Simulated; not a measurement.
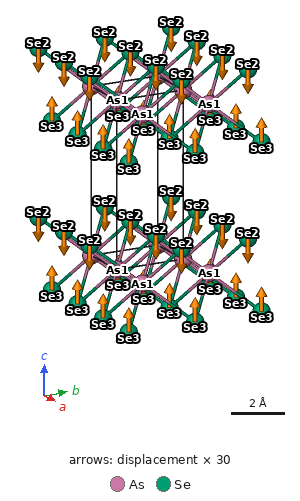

A relaxation of solid AsSe$_{2}$ (a generated structure, set up in P-3m1). The starting structure is drawn; orange arrows show the displacements (the part carried along by the change of the cell is left out), 30 times their true length.

A ball-and-stick model of the cell of the calculation, repeated 2 × 1 × 1 with one cell outlined, seen slightly off an axis.

All numbers below come from an electronic-structure code, DFT PBE, scalar-relativistic, plane waves, PAW. (plane-wave cutoff 420 eV; k-point mesh 12 × 12 × 8; occupations fermi dirac; smearing width 0.15 eV; no spin polarisation; cell and atoms relaxed; force threshold 0.001 eV/Å; at most 60 steps)

Question: Which element moves most?

Answer: Selenium: up to 0.033 Å, against 0.000 Å for arsenic.

Question: Describe the change and its energy.

Answer: The largest moves relative to the cell, 0.033 Å, are those of Se2 and Se3. Se2 goes along −c. As stays in place. The volume changes by +2.5 %, with a = b 3.648 → 3.650 Å (+0.1 %), c 6.577 → 6.733 Å (+2.4 %). The space group stays P-3m1 (No. 164). After 6 accepted moves (7 points after the start) the energy has fallen by 1.1 meV per cell of the calculation. Largest force component: 0.047 eV/Å at the start, 0.00015 eV/Å at the end. Pressure: 0.33 GPa at the start and 0.00 GPa at the end. The SCF was repeated once at an unchanged geometry on a basis and grid sized afresh for the cell, which shifted the energy by 0.2 meV per cell of the calculation at most. Cost: 97 s on 1 thread of Arm Neoverse V2, with other jobs on the host, peak memory 0.52 GiB.

Limits of the set-up: without a dispersion correction the spacing of layers or molecules that only dispersion holds together is unreliable.
